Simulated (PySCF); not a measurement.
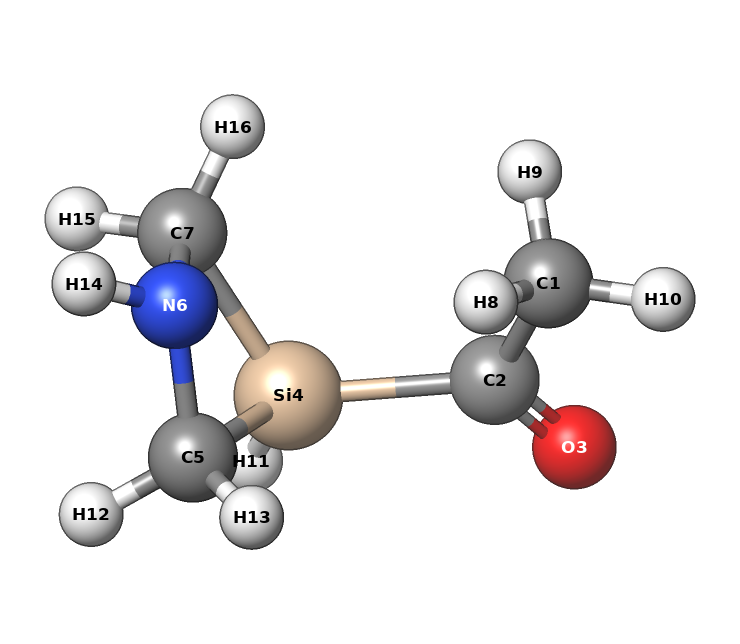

The computed structure is the end point of a GFN2-xTB optimisation. No frequency run is at hand to confirm it as a minimum. Method: B3LYP/pcJ-1 indirect spin-spin coupling, non-relativistic, gas phase (PySCF 2.14.0). Isotopes: 13C, 1H, 15N, 17O, 29Si.

Give the spin–spin coupling constants of these pairs, with the number of bonds between them: C2/Si4, Si4/C7, Si4/H11, C5/N6, C1/Si4, Si4/H13, Si4/N6, N6/H13, N6/H15, N6/H16, N6/H12, Si4/H9, Si4/H8.

```
    pair  bonds apart  J (Hz)
 C2, Si4            1   −61.9
 Si4, C7            1   −42.0
Si4, H11            1  −234.2
  C5, N6            1    −2.7
 C1, Si4            2   −31.2
Si4, H13            2     4.9
 Si4, N6            2    −2.1
 N6, H13            2    −5.7
 N6, H15            2    −0.7
 N6, H16            2    −5.5
 N6, H12            2    −0.8
 Si4, H9            3     1.3
 Si4, H8            3     0.6
```

The geometry is semi-empirical. Around Si such bond lengths and angles can be off by a tenth of an ångström or more and by several degrees, and values that hang on the shape move with them.

Timing: the B3LYP/pcJ-1 indirect spin-spin coupling run behind this (16 atoms in its input) needed 2.6 min (wall time) on one thread of Arm Neoverse N1, with a peak memory of 1.2 GiB. The host was shared with other jobs, which can slow a run.
